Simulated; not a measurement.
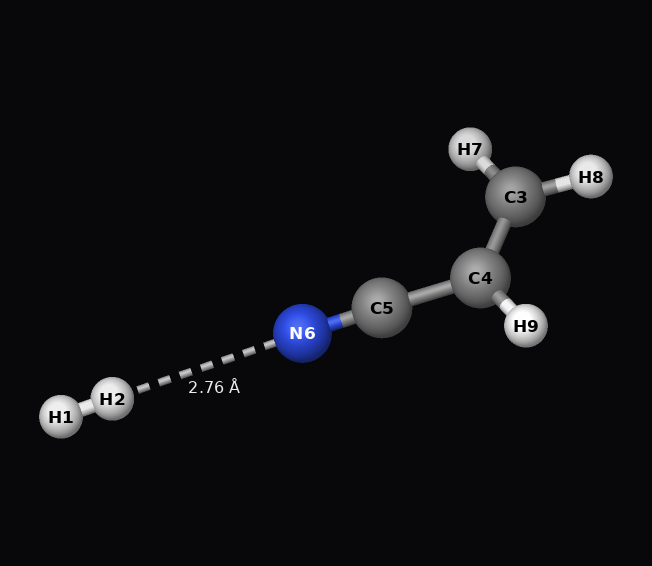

Two molecules or ions; the broken line marks their closest contact (measured against van der Waals radii). The geometry was computed by an optimisation with PBE0-D4/def2-TZVP. Program: an electronic-structure code.

Q: Which two species are they?

A: H2 and C3H3N (`C=CC#N.[H][H]`).

Give the counterpoise-corrected interaction energy (kJ/mol, monomers kept as in the pair) with CCSD(T)/CBS (MP2 limit from def2-TZVPPD and def2-QZVPPD plus CCSD(T) − MP2); RHF-MP2 (frozen core)/def2-QZVPPD; ωB97X-V/def2-TZVPPD; PBE0-D4/def2-TZVPPD; HSE06 (plane-wave form)-D4/def2-TZVPPD.

```csv
level,interaction energy (kJ/mol)
CCSD(T)/CBS (MP2 limit from def2-TZVPPD and def2-QZVPPD plus CCSD(T) − MP2),−2.6
RHF-MP2 (frozen core)/def2-QZVPPD,−2.6
ωB97X-V/def2-TZVPPD,−2.5
PBE0-D4/def2-TZVPPD,−3.1
HSE06 (plane-wave form)-D4/def2-TZVPPD,−3.1
```

Time and hardware: 12 of the runs behind this (inputs of 2 to 9 atoms) needed 0.45 to 9 s of wall time each (median 1.1 s), on 4 threads of Intel Xeon 6975P-C. The hosts were shared, and the program was a development build.
